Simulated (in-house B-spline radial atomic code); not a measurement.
Pu⁶⁶⁺ (Z = 94, 28 electrons) in the configuration [Ne] 3s2 3p5 3d10 5f1 (open shells shared over both j by 2j + 1). The calculation used an in-house B-spline radial code at this level: Dirac-Hartree-Fock, average of configuration, Fermi nucleus, basis-set limit.

Wanted: the electron density ρ(r) on a logarithmic scale.

The density falls from 5.0×10⁶ electrons/bohr³ at the inner end (r = 0.00021 bohr) to 0.001 at r = 0.981 bohr, a common measure of the size of an atom or ion. The highest occupied orbital, 5f7/2 (⟨r⟩ = 0.452 bohr, −2517 eV), is also the most diffuse and sets the fall-off far out: over the last part drawn ln ρ falls by 20 per bohr, against 2√(−2ε) = 27 for the pure exponential. The steps in the slope mark the shells; the radial density has its minima at 0.018, 0.078 and 0.34 bohr.

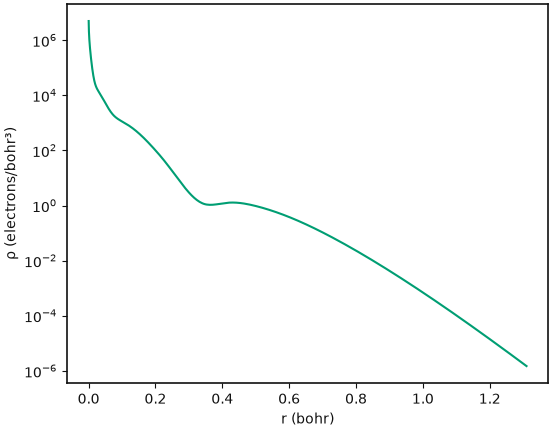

Run time: the run behind this took 0.55 s of wall time on one thread (processor not recorded).
